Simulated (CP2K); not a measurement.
**Inner-shell spectrum of acrylamide**

Aim: the absorption lines of gas-phase acrylamide (O K edge), atom by atom, and how they depend on functional, basis and the core-level correction.

Program: CP2K 2026.2. Level of theory: linear-response TDDFT with core-valence separation, all-electron GAPW. Results are calculated unless marked as measured.

### Step 1. Starting point

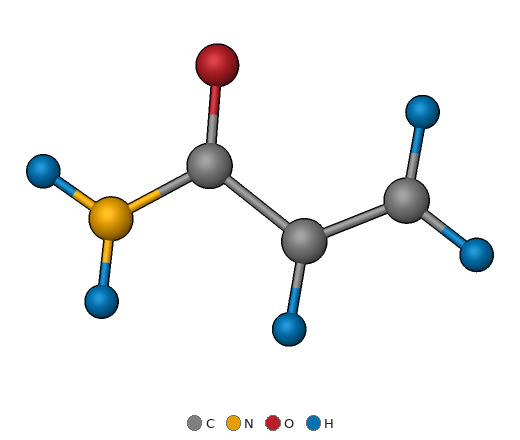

The cell as given, tilted (carbon grey, nitrogen orange, oxygen red, hydrogen blue).

Bond lengths: C1–C2 1.339 Å, C2–C3 1.480 Å, C3–N4 1.359 Å, C3–O5 1.222 Å, C1–H6 1.087 Å, C1–H7 1.084 Å, C2–H8 1.082 Å, N4–H9 1.009 Å, N4–H10 1.011 Å. Angles: C1–C2–C3 120.3°, C1–C2–H8 120.9°, C3–C2–H8 118.8°, C2–C1–H6 121.4°, C2–C1–H7 121.0°, H6–C1–H7 117.6°, C2–C3–N4 113.8°, C2–C3–O5 124.1°, N4–C3–O5 122.1°, C3–N4–H9 124.1°, C3–N4–H10 117.1°, H9–N4–H10 118.7°.

### Step 2. Geometry

The start structure is a rough guess, built from the bonding pattern.

run.inp reads:

```
&GLOBAL
  PROJECT mol
  RUN_TYPE GEO_OPT
  PRINT_LEVEL LOW
  PREFERRED_DIAG_LIBRARY SCALAPACK
&END GLOBAL
&MOTION
  &GEO_OPT
    OPTIMIZER BFGS
    MAX_ITER 60
    MAX_FORCE 6.0E-4
    MAX_DR 6.0E-3
    RMS_DR 3.0E-3
  &END GEO_OPT
&END MOTION
&FORCE_EVAL
  &DFT
    BASIS_SET_FILE_NAME BASIS_MOLOPT_UZH
    POTENTIAL_FILE_NAME POTENTIAL_UZH
    CHARGE 0
    &MGRID
      CUTOFF 320
      REL_CUTOFF 40
    &END MGRID
    &SCF
      EPS_SCF 1.0E-6
      MAX_SCF 60
    &END SCF
    &XC
      &XC_FUNCTIONAL PBE
      &END XC_FUNCTIONAL
    &END XC
  &END DFT
  &SUBSYS
    &CELL
      ABC 13 13 13
      PERIODIC XYZ
    &END CELL
    &TOPOLOGY
      &CENTER_COORDINATES
      &END CENTER_COORDINATES
    &END TOPOLOGY
    &COORD
      C    -1.763100   -0.205200    0.369300
      C    -0.555400   -0.405300   -0.172800
      C     0.586700    0.456800    0.206800
      N     1.747800    0.137000   -0.422500
      O     0.515000    1.375800    1.009000
      H    -1.934500    0.586700    1.094200
      H    -2.606900   -0.830200    0.098900
      H    -0.393700   -1.195800   -0.893600
      H     1.842300   -0.614100   -1.089100
      H     2.561800    0.694500   -0.200200
    &END COORD
    &KIND C
      BASIS_SET TZV2P-MOLOPT-PBE-GTH-q4
      POTENTIAL GTH-PBE-q4
    &END KIND
    &KIND N
      BASIS_SET TZV2P-MOLOPT-PBE-GTH-q5
      POTENTIAL GTH-PBE-q5
    &END KIND
    &KIND O
      BASIS_SET TZV2P-MOLOPT-PBE-GTH-q6
      POTENTIAL GTH-PBE-q6
    &END KIND
    &KIND H
      BASIS_SET TZV2P-MOLOPT-PBE-GTH-q1
      POTENTIAL GTH-PBE-q1
    &END KIND
  &END SUBSYS
&END FORCE_EVAL
```

Started as:

```console
> OMP_NUM_THREADS=2 cp2k.psmp -i run.inp -o run.out
```

Numbers of over 12 decimals in the logs are rounded to 6 here.

The program printed:

```text
 [... set-up and first SCF ...]
    17 DIIS/Diag.  0.68E-06    1.1     0.00000057       -46.0004351689 -2.57E-12
  *** SCF run converged in    17 steps ***
  Electronic density on regular grids:        -27.9999999793        0.0000000207
  Core density on regular grids:               27.9999999983       -0.0000000017
  Total charge density on r-space grids:        0.0000000191
  Total charge density g-space grids:           0.0000000191
  Overlap energy of the core charge distribution:               2.53846e-06
[...]
Total charge density on r-space grids:        0.0000000576
  Total charge density g-space grids:           0.0000000576
  Overlap energy of the core charge distribution:               2.24775e-06
  Self energy of the core charge distribution:               -113.415845
  Core Hamiltonian energy:                                     34.150910
  Hartree energy:                                              46.274390
  Exchange-correlation energy:                                -13.011262
  Total energy:                                               -46.001805
 ENERGY| Total FORCE_EVAL ( QS ) energy [hartree]            -46.001805
```

It took 4.4 min on 2 threads of Arm Neoverse V2, shared host; peak memory 1.2 GiB; 7.3 min of CPU time.

The optimisation converged. Bond lengths (Å): C1–C2 1.337, C2–C3 1.496, C3–N4 1.376, C3–O5 1.236, C–H 1.089 to 1.093, N–H 1.012 to 1.014.

### Step 3. O K edge, PBEh(45%), aug-cc-pVDZ

One atom of each bonding pattern is excited: O5 (bonded to C).

run.inp reads:

```
&GLOBAL
  PROJECT mol
  RUN_TYPE ENERGY
  PRINT_LEVEL LOW
  PREFERRED_DIAG_LIBRARY SCALAPACK
&END GLOBAL
&FORCE_EVAL
  &DFT
    BASIS_SET_FILE_NAME EMSL_BASIS_SETS
    POTENTIAL_FILE_NAME POTENTIAL
    AUTO_BASIS RI_XAS MEDIUM
    CHARGE 0
    &MGRID
      CUTOFF 300
      REL_CUTOFF 50
      NGRIDS 5
    &END MGRID
    &QS
      METHOD GAPW
    &END QS
    &POISSON
      PERIODIC NONE
      PSOLVER WAVELET
    &END POISSON
    &SCF
      SCF_GUESS ATOMIC
      EPS_SCF 1.0E-07
      MAX_SCF 60
    &END SCF
    &XC
      &XC_FUNCTIONAL
        &HYB_GGA_XC_PBEH
          _BETA 0.45
        &END HYB_GGA_XC_PBEH
      &END XC_FUNCTIONAL
      &HF
        FRACTION 0.45
        &MEMORY
          MAX_MEMORY 3600
        &END MEMORY
      &END HF
    &END XC
    &XAS_TDP
      &DONOR_STATES
        DEFINE_EXCITED BY_INDEX
        ATOM_LIST 5
        STATE_TYPES 1s
        N_SEARCH 5
        LOCALIZE
      &END DONOR_STATES
      TAMM_DANCOFF T
      N_EXCITED 30
      GRID O 150 200
      &KERNEL
        RI_REGION 3
        &XC_FUNCTIONAL
          &HYB_GGA_XC_PBEH
            _BETA 0.45
          &END HYB_GGA_XC_PBEH
        &END XC_FUNCTIONAL
        &EXACT_EXCHANGE
          FRACTION 0.45
        &END EXACT_EXCHANGE
      &END KERNEL
    &END XAS_TDP
    &LOCALIZE
    &END LOCALIZE
  &END DFT
  &SUBSYS
    &CELL
      ABC 14 14 14
      PERIODIC NONE
    &END CELL
    &TOPOLOGY
      &CENTER_COORDINATES
      &END CENTER_COORDINATES
    &END TOPOLOGY
    &COORD
      C    -1.774975   -0.219609    0.375075
      C    -0.567916   -0.407812   -0.167141
      C     0.588799    0.462787    0.208917
      N     1.769234    0.138795   -0.419055
      O     0.509843    1.394337    1.017454
      H    -1.920454    0.579671    1.102974
      H    -2.625964   -0.845085    0.108602
      H    -0.400572   -1.202734   -0.898703
      H     1.832524   -0.601481   -1.106126
      H     2.589481    0.701132   -0.221996
    &END COORD
    &KIND C
      BASIS_SET aug-cc-pVDZ
      POTENTIAL ALL
    &END KIND
    &KIND N
      BASIS_SET aug-cc-pVDZ
      POTENTIAL ALL
    &END KIND
    &KIND O
      BASIS_SET aug-cc-pVDZ
      POTENTIAL ALL
    &END KIND
    &KIND H
      BASIS_SET aug-cc-pVDZ
      POTENTIAL ALL
    &END KIND
  &END SUBSYS
&END FORCE_EVAL
```

The program printed:

```text
[banner, memory and clock lines left out]
 [... set-up lines ...]
 [... banner ...]
 TOTAL NUMBERS AND MAXIMUM NUMBERS
  Total number of            - Atomic kinds:                                   4
                             - Atoms:                                         10
                             - Shell sets:                                    65
                             - Shells:                                        70
                             - Primitive Cartesian functions:                120
                             - Cartesian basis functions:                    170
                             - Spherical basis functions:                    160
  Maximum angular momentum of the orbital basis functions:                     2
 SCF PARAMETERS         Density guess:                                    ATOMIC
                        max_scf:                                              60
                        max_scf_history:                                       0
                        max_diis:                                              4
                        eps_scf:                                        1.00E-07
                        eps_scf_history:                                0.00E+00
                        eps_diis:                                       1.00E-01
                        eps_eigval:                                     1.00E-05
                        level_shift [a.u.]:                             0.000000
                        Mixing method:                           DIRECT_P_MIXING
                        No outer SCF
 Extrapolation method: initial_guess
 Number of electrons:                                                         38
 Number of occupied orbitals:                                                 19
 Number of molecular orbitals:                                                19
 Number of orbital functions:                                                160
 Number of independent orbital functions:                                    160
 SCF WAVEFUNCTION OPTIMIZATION
  Step     Update method      Time    Convergence         Total energy    Change
     1 P_Mix/Diag. 0.40E+00    9.9     0.70953064      -248.2140680112 -2.48E+02
     2 P_Mix/Diag. 0.40E+00    2.8     0.35655117      -247.5833292308  6.31E-01
     3 P_Mix/Diag. 0.40E+00    2.8     0.21213494      -247.3093604552  2.74E-01
     4 P_Mix/Diag. 0.40E+00    2.7     0.12649427      -247.1859229690  1.23E-01
     5 P_Mix/Diag. 0.40E+00    2.7     0.07511124      -247.1271680314  5.88E-02
     6 DIIS/Diag.  0.36E-02    2.7     0.07648505      -247.0976099391  2.96E-02
     7 DIIS/Diag.  0.11E-02    2.7     0.00159436      -247.0618029690  3.58E-02
     8 DIIS/Diag.  0.87E-03    2.7     0.00396555      -247.0618060970 -3.13E-06
     9 DIIS/Diag.  0.10E-02    2.8     0.00105918      -247.0618083675 -2.27E-06
    10 DIIS/Diag.  0.29E-03    2.7     0.00035557      -247.0618088192 -4.52E-07
    11 DIIS/Diag.  0.69E-04    2.8     0.00003096      -247.0618088749 -5.57E-08
    12 DIIS/Diag.  0.18E-04    2.7     0.00000965      -247.0618088780 -3.11E-09
    13 DIIS/Diag.  0.45E-05    2.7     0.00000389      -247.0618088783 -2.78E-10
    14 DIIS/Diag.  0.31E-05    2.6     0.00000164      -247.0618088783 -2.40E-11
    15 DIIS/Diag.  0.41E-06    2.6     0.00000064      -247.0618088783 -7.16E-12
    16 DIIS/Diag.  0.60E-06    2.7     0.00000026      -247.0618088783 -1.42E-13
    17 DIIS/Diag.  0.13E-06    2.7     0.00000010      -247.0618088783  3.41E-13
  *** SCF run converged in    17 steps ***
  Electronic density on regular grids:        -28.6699885239        9.3300114761
  Core density on regular grids:               38.0000000000       -0.0000000000
  Hard and soft densities (Lebedev):         -189.8408100090     -180.5107981730
  Total Rho_soft + Rho1_hard - Rho1_soft      -38.0000003599
  Total charge density (r-space):              -0.0000003599
  Total Rho_soft + Rho0_soft (g-space):        -0.0000004231
  Overlap energy of the core charge distribution:               8.56269e-06
  Self energy of the core charge distribution:               -215.100307
  Core Hamiltonian energy:                                    -33.509628
  Hartree energy:                                              76.057302
  Exchange-correlation energy:                                 -7.928998
  Hartree-Fock Exchange energy:                               -14.447037
  GAPW| Exc from hard and soft atomic rho1:                   -10.945347
  GAPW| local Eh = 1 center integrals:                        -41.187803
  Total energy:                                              -247.061809
  !===========================================================================!
  !                              XAS TDP                                      !
  !    Starting TDDFPT driven X-rays absorption spectroscopy calculations     !
  !===========================================================================!
  # Create and initialize the XAS_TDP environment
 LOCALIZE| The spread relative to a set of orbitals is computed
 LOCALIZE| Orbitals to be localized: Those with index between          1 and        5
 LOCALIZE| Spread defined by the Berry phase operator
 LOCALIZE| Optimal unitary transformation generated by Jacobi algorithm
  XAS_TDP| Reference calculation: Restricted Closed-Shell Kohn-Sham
  XAS_TDP| Tamm-Dancoff Approximation (TDA): On
  XAS_TDP| Transition Dipole Representation: VELOCITY
  XAS_TDP| EPS_PGF_XAS: 1.0E-05 (= EPS_PGF_ORB)
  XAS_TDP| EPS_FILTER: 1.0E-10
  XAS_TDP| Radial Grid(s) Info: Kind,  na,  nr
                                   O, 150, 200
  XAS_TDP| RI Region's Radius:  3.00 Ang
  XAS_TDP| XC Kernel Functional(s) used for the kernel:
 [... set-up lines ...]
  XAS_TDP| Exact Exchange Kernel: Yes
  EXACT_EXCHANGE| Scale: 0.450
  EXACT_EXCHANGE| Potential : Coulomb
  EXACT_EXCHANGE| EPS_SCREENING: 1.0E-08
  XAS_TDP| Overlap matrix occupation:  1.00
  # Localizing core orbitals for better identification
    Spread Functional     sum_in -w_i ln(|z_in|^2)    sum_in w_i(1-|z_in|^2)
                          sum_in w_i(1-|z_in|^2)/n
    Initial Spread (Berry) :                 2.9333128005        2.8677906220
                                             0.5735581244
    Localization by iterative Jacobi rotation
    Localization  for spin   1 converged in      2 iterations
    Spread Functional     sum_in -w_i ln(|z_in|^2)    sum_in w_i(1-|z_in|^2)
                          sum_in w_i(1-|z_in|^2)/n
    Total Spread (Berry) :                   0.4196724278        0.4193252598
                                             0.0838650520
  # Diagonalize localized MOs wrt the KS matrix in the subspace of each excited
    atom for better donor state identification.
  # Assign the relevant subset of the    5  lowest energy MOs to excited atoms
                    Associated    Associated        Distance to   MO spread (Ang^2)
  Spin  MO index    atom index     atom kind    MO center (Ang)   -w_i ln(|z_ij|^2)
     1         1             5             O          1.273E-04           1.498E-02
  # Integrating the xc kernel on the atomic grids ...
      Excited atom, natoms in RI_REGION:
                 5                    7
  # Computing the RI 3-center Coulomb integrals ...
  # Computing the RI 3-center Exchange integrals for batch    1(/   1) of 1 atoms of kind: O
  # Start of calculations for donor state of type 1s for atom   5 of kind O
    The following localized MO(s) have been associated with the donor state(s)
    based on the overlap with the components of a minimal STO basis:
                                             Spin   MO index     overlap(sum)
                                                1          1          0.99568
    The next best overlap for spin 1 is 0.00000 for MO with index    1
    Mulliken population analysis retricted to the associated MO(s) yields:
                                                  Spin  MO index     charge
                                                     1         1      0.996
    Calculations done:
    First singlet XAS excitation energy (eV):                526.971667
  !===========================================================================!
  !     End of TDDFPT driven X-rays absorption spectroscopy calculations      !
  !===========================================================================!
 ENERGY| Total FORCE_EVAL ( QS ) energy [hartree]           -247.061809
```

Wall time 59 s (2 threads); peak memory 1.9 GiB.

160 basis functions. The leading line of an atom is its first one with 35 % of the strongest within 2.5 eV of its lowest line over the strength cut. The first lines with a strength over 0.0015, states within 0.01 eV together:

```
            atom  energy (eV)  states  strength, one atom
O5 (bonded to C)       526.97       1              0.0304
                       531.14       1              0.0019
                       531.18       1              0.0069
                       531.23       1              0.0015
                       532.85       1              0.0028
                       533.15       1              0.0029
                       533.39       1              0.0018
```

On this uncorrected scale the thresholds (GW2X ionisation energy less its shift, from the run below) lie at O5 532.1 eV; lines above them are discretised continuum.

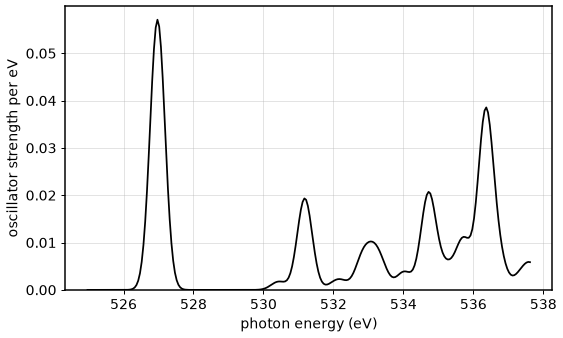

The O K spectrum of all atoms, Gaussian full width 0.5 eV.

### Step 4. GW2X correction, O K edge

Changed: GW2X switched on. The orbitals of the earlier run with this functional and basis are copied in, so most of the SCF is skipped.

run.inp: that of step 3 with these lines changed.

```diff
@@ -25,3 +25,3 @@
     &SCF
-      SCF_GUESS ATOMIC
+      SCF_GUESS RESTART
       EPS_SCF 1.0E-07
@@ -64,2 +64,4 @@
       &END KERNEL
+      &GW2X
+      &END GW2X
     &END XAS_TDP
```

The program printed:

```text
 [... SCF ...]
 Total energy:                                              -247.061809
 [...]
  # Start of calculations for donor state of type 1s for atom   5 of kind O
    The following localized MO(s) have been associated with the donor state(s)
    based on the overlap with the components of a minimal STO basis:
                                             Spin   MO index     overlap(sum)
                                                1          1          0.99568
    The next best overlap for spin 1 is 0.00000 for MO with index    1
    Mulliken population analysis retricted to the associated MO(s) yields:
                                                  Spin  MO index     charge
                                                     1         1      0.996
    - GW2X correction for donor MO with spin  1 and MO index    1:
                             iteration                convergence (eV)
                                     1                       16.245137
                                     2                        5.433641
                                     3                        0.190158
                                     4                        0.000182
      Final GW2X shift for this donor MO (eV):   4.649568
    Calculations done:
    First singlet XAS excitation energy (eV):                531.621233
    Ionization potentials for XPS (GW2X):                    536.719170
  !===========================================================================!
  !     End of TDDFPT driven X-rays absorption spectroscopy calculations      !
  !===========================================================================!
 ENERGY| Total FORCE_EVAL ( QS ) energy [hartree]           -245.844954
```

Run time: 17 s. Hardware: 2 threads; peak memory 1.8 GiB; 28 s of CPU time.

The closing ENERGY line (-245.845 Ha) differs from the SCF total energy (-247.062 Ha); it is printed after the GW2X step and isn't used here.

Against PBEh(45%) in aug-cc-pVDZ, the leading line moves by +4.65 eV, to 531.62 eV.

```
atom  GW2X shift (eV)  core ionisation energy (eV)  leading line (eV)  term value (eV)
  O5             4.65                       536.72             531.62             5.10
```

### Step 5. Another functional, O K edge

Changed: functional from PBEh(45%) to PBE0.

run.inp: that of step 3 with these lines changed.

```diff
@@ -32,3 +32,2 @@
         &HYB_GGA_XC_PBEH
-          _BETA 0.45
         &END HYB_GGA_XC_PBEH
@@ -36,3 +35,3 @@
       &HF
-        FRACTION 0.45
+        FRACTION 0.25
         &MEMORY
@@ -57,3 +56,2 @@
           &HYB_GGA_XC_PBEH
-            _BETA 0.45
           &END HYB_GGA_XC_PBEH
@@ -61,3 +59,3 @@
         &EXACT_EXCHANGE
-          FRACTION 0.45
+          FRACTION 0.25
         &END EXACT_EXCHANGE
```

The program printed:

```text
 [... SCF ...]
 Total energy:                                              -247.049374
 [...]
  # Start of calculations for donor state of type 1s for atom   5 of kind O
    The following localized MO(s) have been associated with the donor state(s)
    based on the overlap with the components of a minimal STO basis:
                                             Spin   MO index     overlap(sum)
                                                1          1          0.99486
    The next best overlap for spin 1 is 0.00000 for MO with index    1
    Mulliken population analysis retricted to the associated MO(s) yields:
                                                  Spin  MO index     charge
                                                     1         1      0.995
    Calculations done:
    First singlet XAS excitation energy (eV):                518.728953
  !===========================================================================!
  !     End of TDDFPT driven X-rays absorption spectroscopy calculations      !
  !===========================================================================!
 ENERGY| Total FORCE_EVAL ( QS ) energy [hartree]           -247.049374
```

Elapsed: 60 s, on 2 threads; peak memory 1.9 GiB; 98 s of CPU time.

Against PBEh(45%) in aug-cc-pVDZ, the leading line moves by -8.24 eV, to 518.73 eV; the strength of O5's goes from 0.0304 to 0.0202. The next line of O5 over the strength cut lies 3.22 eV higher, against 4.17.

(Continued in part 2 of 2.)

[Banner, clock and machine lines of the logs are left out without a mark of their own.]

[Logs are printed without paths, hosts, clocks, repeated set-up lines and the standing remarks that a program may print on its own settings, such as how far it seeks lower states.]

[Hosts, paths, dates, database ids (printed as entryN), source tags and the programs' standing remarks are cut or masked in the printed files.]
